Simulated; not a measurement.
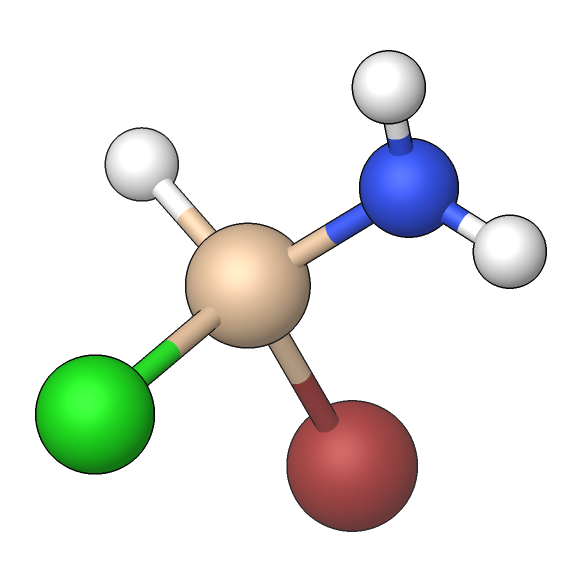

Rendered structure (ball-and-stick style). Colours: silicon light orange, bromine red, nitrogen blue, hydrogen white, chlorine green.

The geometry was computed by an optimisation with PBE0-D4/def2-TZVP.

### Which formula does it have?

BrClH₃NSi, 7 atoms: 1 bromine, 1 chlorine, 3 hydrogen, 1 nitrogen and 1 silicon.

### Which point group does it belong to?

C1.

### How many atoms are distinct by symmetry?

7: 1 Si, 1 Br, 1 N, 1 H, 1 H, 1 Cl, 1 H.

### Count the bonded pairs by element.

2 N–H, 1 Br–Si, 1 Si–H, 1 N–Si, 1 Cl–Si. Sticks follow a distance rule.

Time and hardware: the PBE0-D4/def2-TZVP run behind this (7 atoms in its input) needed 46 s of wall time on 4 threads of Arm Neoverse V2. The host was shared, so the time is rough. The program was a development build.
